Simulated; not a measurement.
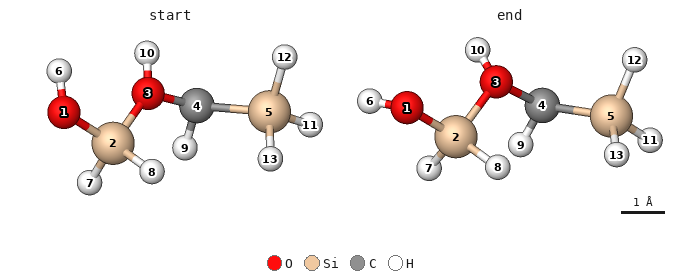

The structure of CH$_{8}$O$_{2}$Si$_{2}$ before (left) and after (right) a relaxation, at one scale.

Style: ball-and-stick. Shown at a tilt.

The run was meant to prepare an end point of a later path (hydrogen shift) calculation, from a guessed geometry; whether the relaxed structure still is that end point isn't judged here.

Level of theory: RKS B3LYP/cc-pVDZ. Set-up: no spin polarisation; force threshold 0.02 eV/Å; at most 50 steps.

Q: Describe what moved and what it gained.

A: The energy falls by 29.3 kcal/mol in 19 accepted moves (20 points after the start). The largest force component goes from 4 to 0.0095 eV/Å. The line search rejected the trial step at point 6 of the run, counted from 0. H6 moves most after the best rigid fit: 0.99 Å. By element the largest moves are H 0.99 Å, O 0.37 Å, C 0.23 Å, Si 0.18 Å. Among the contacts that change: O3–C4 1.430 → 1.674 Å, Si2–O3 1.657 → 1.756 Å, C4–H9 1.158 → 1.108 Å, Si5–H11 1.454 → 1.502 Å. Among the angles between lasting bonds that change: Si2–O3–H10 144.2° → 120.3°, O3–C4–Si5 123.4° → 106.7°, C4–Si5–H13 108.6° → 121.8°. Among other motions, groups turn about O1–Si2 by about 85°. The run took 94 s on 2 threads of Intel(R) Xeon(R) Platinum 8259CL CPU @ 2.50GHz (Skylake/Cascade Lake), with other jobs on the host, peak memory 0.31 GiB.
